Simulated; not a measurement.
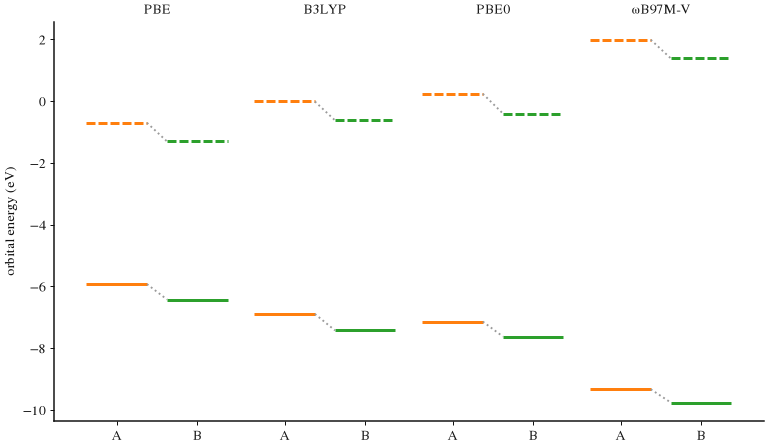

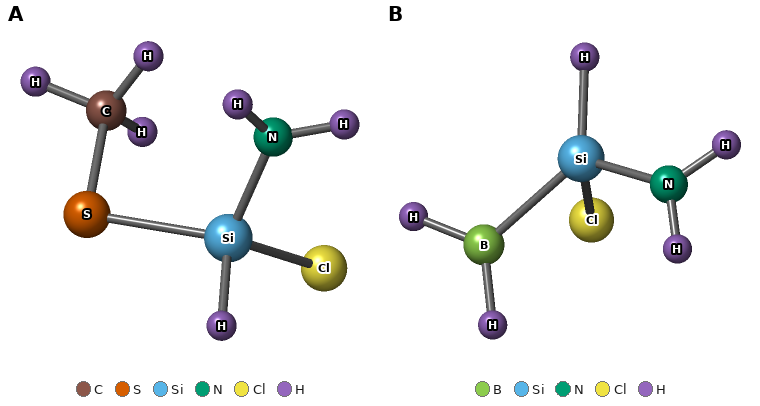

One change: A, CH₆ClNSSi (SMILES CS[Si@H](N)Cl), becomes B, BSiNH₅Cl (SMILES B[Si@@H](N)Cl). CH₃S (bound through S) on Si is replaced by BH₂. HOMO (solid) and LUMO (dashed) computed in def2-TZVPP at PBE0-D4/def2-TZVP geometries, both minima by their frequencies, gas phase. Empty levels above zero depend strongly on the basis.

Q: What does the change do to HOMO and LUMO?

A: PBE: the HOMO falls by 0.50 eV, the LUMO falls by 0.61 eV, and the separation goes from 5.22 to 5.12 eV. B3LYP: the HOMO falls by 0.53 eV, the LUMO falls by 0.61 eV, and the separation goes from 6.88 to 6.80 eV. PBE0: the HOMO falls by 0.49 eV, the LUMO falls by 0.64 eV, and the separation goes from 7.38 to 7.22 eV. ωB97M-V: the HOMO falls by 0.43 eV, the LUMO falls by 0.61 eV, and the separation goes from 11.32 to 11.14 eV.

Q: Do the functionals agree on the effect?

A: They agree on the direction for both levels; the HOMO shift lies between −0.53 and −0.43 eV and the LUMO shift between −0.64 and −0.61 eV, while the separations themselves differ by up to 6.1 eV between functionals.

Note: one conformer of each flexible molecule.
